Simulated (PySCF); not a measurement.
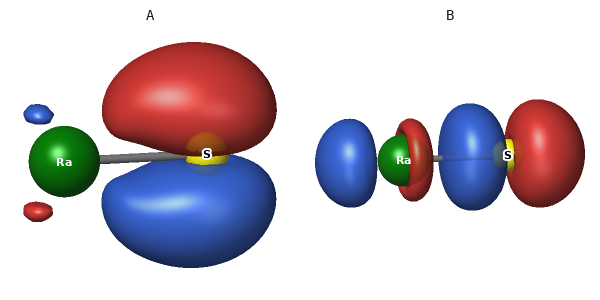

Figure. RaS. Two frontier orbitals, each drawn at the value that holds 80 % of its norm (red and blue are the two phases), in no order; of a degenerate pair one member is drawn.

All numbers below come from PBE0/cc-pVTZ-DK/X2C, spin-free X2C-1e, Gaussian nucleus, at a bond length of 2.614 Å (PySCF).

Label each orbital by symmetry, say whether it is occupied, and order them by energy.

Answer. Orbital B: σ, occupied, −4.73 eV; mainly on S (70 %).
Orbital A: π, occupied, −4.68 eV; mainly on S (80 %).
